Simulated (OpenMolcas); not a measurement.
A ladder of methods for CH6FNSi (SMILES NC(F)[SiH3])

The species is CH6FNSi (10 atoms), meant as a singlet with charge 0. SMILES: `NC(F)[SiH3]`. The coordinates come from a PBE0-D4/def2-TZVP relaxation. This is one conformer, not always the lowest.

Quantity: the vertical ionisation energy (to the doublet cation), in eV. The values are calculated.

```csv
level,kind,program,value (eV),less CCSD(T)/cc-pVDZ,CPU time (all runs)
HF/cc-pVDZ,Hartree–Fock,OpenMolcas,9.20,-0.92,40 s
SVWN5/cc-pVDZ,LDA,OpenMolcas,9.89,-0.23,3.4 min
revPBE/cc-pVDZ,GGA,OpenMolcas,9.71,-0.41,4.3 min
M06-L/cc-pVDZ,meta-GGA,OpenMolcas,10.00,-0.12,4.8 min
r2SCAN/cc-pVDZ,meta-GGA,OpenMolcas,9.99,-0.13,5 min
B3LYP/cc-pVDZ,global hybrid,OpenMolcas,10.10,-0.02,3.7 min
PBE0/cc-pVDZ,global hybrid,OpenMolcas,10.13,+0.01,3.5 min
"CCSD(T)/cc-pVDZ, open shells restricted",coupled cluster or CI,OpenMolcas,10.12,0.00,5.6 min
```

Differences are taken from CCSD(T)/cc-pVDZ, open shells restricted for orientation; it has basis-set and higher-order errors of its own. The values span 9.20 to 10.13 eV. Times are those of the runs behind each value, whatever else they computed, on shared processors: orders of magnitude only.

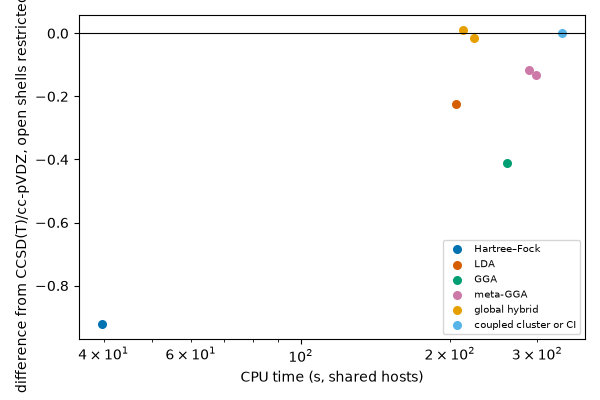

Difference from CCSD(T)/cc-pVDZ, open shells restricted against processor time, one point a level.
